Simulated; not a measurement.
# HfN/SiC/HfN: the effect of an inserted layer, part 7 of 7

What does a monolayer at the interface do to tunnelling in HfN/SiC/HfN? Both electrodes are HfN rock salt(111); the barrier is SiC zinc blende(111) (whole bilayers). In the first transport cell, after relaxation, the nearest pair of electrode and barrier is N–C at 3.29 Å, at a slant, too long for a bond, at the lower face and N–Si at 1.76 Å, along the normal, at the upper one. A gap without bonds adds to the barrier. Added layers are forced onto the same net, whatever their own spacing. All share a net of side 3.15 Å, which strains the lower electrode by -1.7 % and the barrier by +1.7 %, against typed lattice constants near PBE's. The first steps treat the bulk electrodes alone.

PBE DFT, plane waves, PAW files (the session's first sound run).

So far, transmission at the Fermi level (a spin, zone mean): step 4 (T(E) of the junction, inserted clean, atomic planes in the barrier 6) 0.0991; step 5 (conductance, inserted clean, atomic planes in the barrier 6) 0.0810; step 7 (transmission over a wide range of energy, inserted 2 monolayer of Cu at the …) 0.0235; step 8 (conductance, inserted 2 monolayer of Cu at the left face, gap between the …) 0.0206; step 10 (transmission over a wide range of energy, inserted 1 monolayer of Hf at the …) 0.00323.

**13. A check of the settings: scf.mixing.algorithm = "broyden" and scf.mixing.beta = 0.05**

This step: PBE DFT, plane waves, PAW files; ballistic transmission by layer matching between semi-infinite leads; changed: scf.mixing.algorithm = "broyden", scf.mixing.beta = 0.05.

System of this step: HfN/SiC/HfN. The cell holds 36 atoms: 16 N, 14 Hf, 3 C and 3 Si. Its edges and angles: a = 3.150 Å, b = 3.150 Å, c = 60.781 Å, α = 90.0°, β = 90.0°, γ = 120.0°. Regions: left electrode, 15 atoms (8 N and 7 Hf); barrier, 6 atoms (3 C and 3 Si); right electrode, 15 atoms (8 N and 7 Hf). Vacuum lies along c.

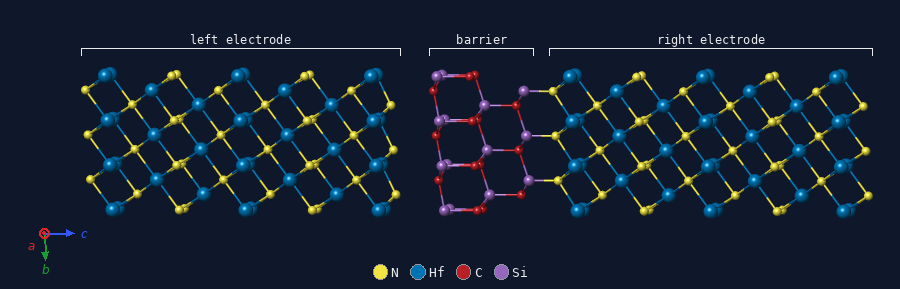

The cell of this step (nitrogen yellow, hafnium blue, carbon red, silicon purple). 1×3×1 cells are drawn. Some periodic images of atoms are drawn too.

This run repeats an earlier one, its twin (the spectrum run, 6 atomic planes between the electrodes, clean), with two settings changed (scf.mixing.algorithm, scf.mixing.beta; files written aside). It is meant to test whether the numerical route changes the result or only the time. Where the input is shown as a difference, that is against the step before, not the twin.

The input, input.yaml:

```yaml
crystal:
  lattice:
    - [3.15, 0.0, 0.0]
    - [-1.575, 2.7279800219, 0.0]
    - [0.0, 0.0, 60.7809126917]
  atoms:
    - { symbol: "N", position: [0.66666667, 0.33333333, 0.1151677342] }
    - { symbol: Hf, position: [0.0, 0.0, 0.1371740618] }
    - { symbol: "N", position: [0.33333333, 0.66666667, 0.1591803894] }
    - { symbol: Hf, position: [0.66666667, 0.33333333, 0.181186717] }
    - { symbol: "N", position: [0.0, 0.0, 0.2031930446] }
    - { symbol: Hf, position: [0.33333333, 0.66666667, 0.2251993722] }
    - { symbol: "N", position: [0.66666667, 0.33333333, 0.2472056998] }
    - { symbol: Hf, position: [0.0, 0.0, 0.2692120274] }
    - { symbol: "N", position: [0.33333333, 0.66666667, 0.291218355] }
    - { symbol: Hf, position: [0.66666667, 0.33333333, 0.3132246826] }
    - { symbol: "N", position: [0.0, 0.0, 0.3352310102] }
    - { symbol: Hf, position: [0.33333333, 0.66666667, 0.3572373378] }
    - { symbol: "N", position: [0.66666667, 0.33333333, 0.3792436654] }
    - { symbol: Hf, position: [0.0, 0.0, 0.401249993] }
    - { symbol: "N", position: [0.33333333, 0.66666667, 0.4158774925] }
    - { symbol: C, position: [0.66666667, 0.33333333, 0.4608877962] }
    - { symbol: Si, position: [0.0, 0.0, 0.4664965545] }
    - { symbol: C, position: [0.0, 0.0, 0.4992641869] }
    - { symbol: Si, position: [0.33333333, 0.66666667, 0.50893828] }
    - { symbol: C, position: [0.33333333, 0.66666667, 0.540426357] }
    - { symbol: Si, position: [0.66666667, 0.33333333, 0.5503961989] }
    - { symbol: "N", position: [0.66666667, 0.33333333, 0.5793737986] }
    - { symbol: Hf, position: [0.0, 0.0, 0.598750007] }
    - { symbol: "N", position: [0.33333333, 0.66666667, 0.6207563346] }
    - { symbol: Hf, position: [0.66666667, 0.33333333, 0.6427626622] }
    - { symbol: "N", position: [0.0, 0.0, 0.6647689898] }
    - { symbol: Hf, position: [0.33333333, 0.66666667, 0.6867753174] }
    - { symbol: "N", position: [0.66666667, 0.33333333, 0.708781645] }
    - { symbol: Hf, position: [0.0, 0.0, 0.7307879726] }
    - { symbol: "N", position: [0.33333333, 0.66666667, 0.7527943002] }
    - { symbol: Hf, position: [0.66666667, 0.33333333, 0.7748006278] }
    - { symbol: "N", position: [0.0, 0.0, 0.7968069554] }
    - { symbol: Hf, position: [0.33333333, 0.66666667, 0.818813283] }
    - { symbol: "N", position: [0.66666667, 0.33333333, 0.8408196106] }
    - { symbol: Hf, position: [0.0, 0.0, 0.8628259382] }
    - { symbol: "N", position: [0.33333333, 0.66666667, 0.8848322658] }
kpoints:
  mp_grid: { grid: [12, 12, 1] }
scf:
  occupations: { method: fermi_dirac, width: 0.1 }
  max_iter: 150
  mixing: { algorithm: broyden, beta: 0.05 }
hamiltonian:
  xc: pbe
output:
  transmission:
    kmesh: [12, 12]
    e_range: [-2, 3]
    de: 0.1
    leads: [[6, 8], [28, 30]]
  dos: { projected: true, e_range: [-6, 5], de: 0.05 }
  write_potential: true
  write_density: true
  volumetric_format: npy
```

The run is started by

```sh
> dft run input.yaml --threads 4 --pin off --max-ram 10240MiB --backend cpu --events-out ev --progress --plain --runs-dir out
```

Numbers of over 12 decimals in the logs are rounded to 6 here.

The program printed:

```text
[...]
Crystal: 36 atoms, lattice volume = 522.299 Å³
Basis set: ecut = 420 eV, 10103 PW (Γ)
Bands: 281, of which v1, the nominal top of the filled ones, is band 234 counted from 1 (233 counted from 0)
Symmetry: 6 space group operations
[...]
k-points: 19 of 144 (time reversal used)
[...]
SCF iter   1: F=—  HF=-228945.332084 eV  |F-HF|=—  |Δ(HF+E_count)|=         —  Δρ=1.37e-2  dr2=7.38e1  ethr=1.77e-3  ⟨swp⟩=7.1  Hψ=21323  notcnv=0  defer=357
[...]
SCF iter  58: F=-228944.889610 eV  HF=-228944.889610 eV  |F-HF|=6.83e-8  |Δ(HF+E_count)|=   2.80e-8  Δρ=2.67e-6  dr2=6.90e-8  ethr=2.14e-11  ⟨swp⟩=15.6  Hψ=21061  notcnv=0
SCF 1 converged in 58 iterations: F = -228944.889610 eV  dr2 = 6.90e-8
[...]
transmission: 107 of 1045 steps passed
transmission: 209 of 1045 steps passed
[...]
transmission: 1045 of 1045 steps passed
[...]
SCF converged after 58 iterations
Stability not checked: this state was not tested for a lower state beside it, because the mixer in use, unlike msr1, does not test its closes by its own steps (another_mixer; see scf.mixing.algorithm and scf.lower_state_search)
Free energy (F): -228944.889610 eV
[...]
Internal energy: -228944.448241 eV  (E = F + TS)
E sigma→0 (E₀):  -228944.668926 eV
Entropy (-TS):   -0.441368 eV (-12.260 meV/atom)
Fermi energy:    14.014697 eV
[...]
--- Band table (eV; the first three rows and the last of 19) ---
  k-point 0: bands = [... 230 lower, 13.8053, 14.0176, 14.1025, 14.1025, 14.1062, 14.1728, 14.1728, 14.2704, ... 43 higher]
  k-point 1: bands = [... 230 lower, 13.8031, 13.9745, 14.0418, 14.1182, 14.1783, 14.2590, 14.2960, 14.3276, ... 43 higher]
  k-point 2: bands = [... 230 lower, 13.7793, 13.7849, 13.7979, 14.1535, 14.2425, 14.3279, 14.4259, 14.5685, ... 43 higher]
  k-point 18: bands = [... 230 lower, 14.8865, 14.9042, 14.9059, 14.9514, 14.9576, 14.9712, 15.2159, 15.3633, ... 43 higher]
--- Transmission ---
  basis      : 73 plane waves across, 55 finite elements along
  points     : 19, standing for a mesh of 12 x 12
[...]
channels       : 1.333333e0 a spin
[...]
slowest decay  : 0.3573 /Å at (0.3333, 0.3333)
[...]
channels       : 1.375000e0 a spin
[...]
slowest decay  : 0.3526 /Å at (0.3333, 0.3333)
  junction   : crystal 0 to crystal 1, 16.21 to 44.26 Å
    transmission   : 9.911558e-2 a spin
[...]
```

Run time: 14 min. Hardware: 4 threads of Arm Neoverse V1, shared host; peak memory 4.9 GiB.

Numbers from this step:

| Quantity | Value |
| --- | --- |
| free energy | -228944.8896 eV |
| Fermi energy | 14.01 eV |
| transmission at the Fermi level (a spin, zone mean) | 0.09912 |
| channels of the lower lead | 1.333 |
| channels of the upper lead | 1.375 |
| potential step in the lower lead | 84.2 meV |
| potential step in the upper lead | 14 meV |

One spin. The transmission, zone mean by energy, zero at the Fermi level:

```tsv
energy (eV)	transmission, zone mean
-2.00	0.0241
-1.60	0.0228
-1.50	0.0281
-1.20	0.00470
-0.80	0.00259
-0.50	0.00500
-0.10	0.0973
0.00	0.0991
0.10	0.140
0.30	0.0262
0.70	0.00147
1.10	4.3e-4
1.50	3.6e-4
1.80	6.5e-4
2.20	0.00106
2.60	0.00860
3.00	0.00649
```

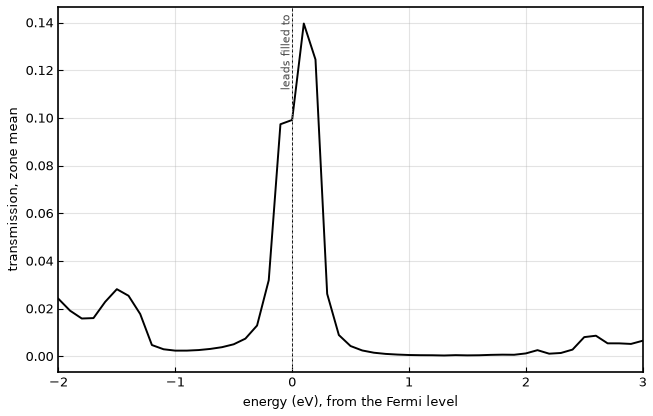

Transmission, zone mean against energy.

One spin. Open channels, zone mean against energy, zero at the Fermi level:

```tsv
energy (eV)	lower lead	upper lead
-2.0000	0.396	0.396
-1.8000	0.521	0.521
-1.5000	0.729	0.729
-1.3000	0.729	0.729
-1.0000	0.812	0.812
-0.8000	0.938	0.944
-0.5000	1.11	1.11
-0.3000	1.15	1.15
0.0000	1.33	1.38
0.2000	1.42	1.42
0.5000	1.5	1.5
0.7000	1.46	1.5
1.0000	1.67	1.75
1.2000	1.71	1.75
1.5000	1.67	1.75
1.7000	1.79	1.62
2.0000	1.76	1.77
2.2000	1.94	1.98
2.5000	2.23	2.23
2.7000	2.52	2.48
3.0000	2.71	2.71
```

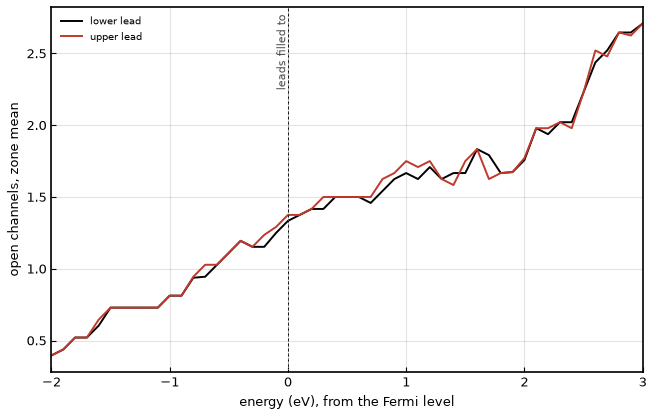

Open channels, zone mean, plotted against energy.

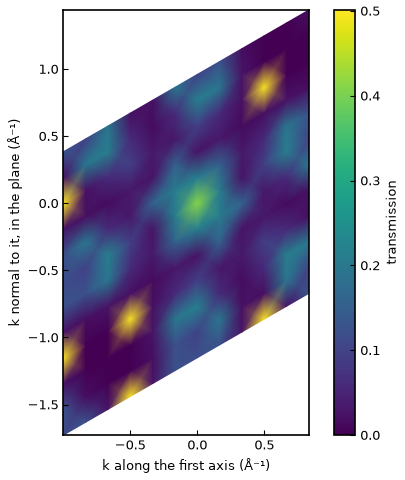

Transmission over k1 and k2. At 0.0000 eV from the Fermi level.

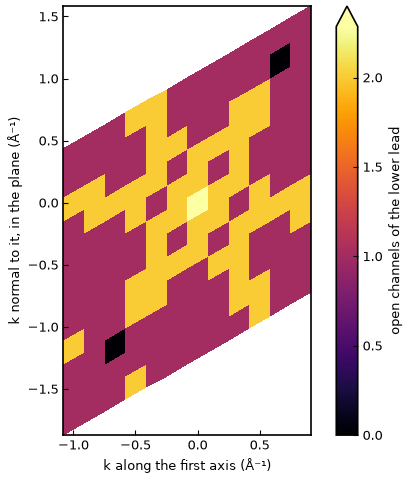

Open channels of the lower lead over k1 and k2. At 0.0000 eV from the Fermi level.

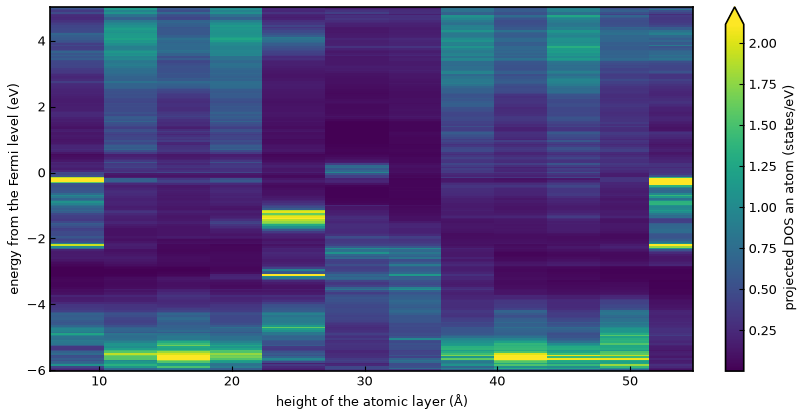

Projected DOS an atom over height of the atomic layer and energy from the Fermi level. Layers: N Hf N Hf N Hf N Hf N Hf N Hf N Hf N SiC C Si C Si N Hf N Hf N Hf N Hf N Hf N Hf N Hf N; projections on atoms miss part of the total, and the computed bands can run out at the top of the range; a column is the mean of 3 neighbouring layers, the last of those left over.

The transmission at the Fermi level, both spins, is 0.198 against 0.198 in the twin: no change within 1 %, at 2.4 times the CPU time.

**14. What came out**

```
conductance, clean                              : 8.0e13 S/m²
conductance, 2 monolayer of Cu at the left face : 1.9e13 S/m²
conductance, 1 monolayer of Hf at the left face : 2.7e12 S/m²
```

What this shows: With 2 monolayer of Cu at the left face the conductance is 0.24 times that of the clean junction. With 1 monolayer of Hf at the left face the conductance is 0.034 times that of the clean junction. The program's largest error estimate on these conductances is 131 %, from the leads' potential steps, in the run that gave 8.0e13 S/m², so that value may be off by a large factor, and what is derived from it shares the doubt. In 3 of these 3 runs a lead's potential steps by more than 25 meV, which the program flags as too much. No spin-orbit coupling, phonons, disorder or image charges enter; the interfaces are ordered, one cell wide and lattice-matched by strain. Semilocal gaps are too small, which can bring a band edge of the barrier nearer to the Fermi level than it is.

[Logs are printed without paths, hosts, clocks, repeated set-up lines and the standing remarks that a program may print on its own settings, such as how far it seeks lower states.]

[Hosts, paths, dates, database ids (printed as entryN), source tags and the programs' standing remarks are cut or masked in the printed files.]
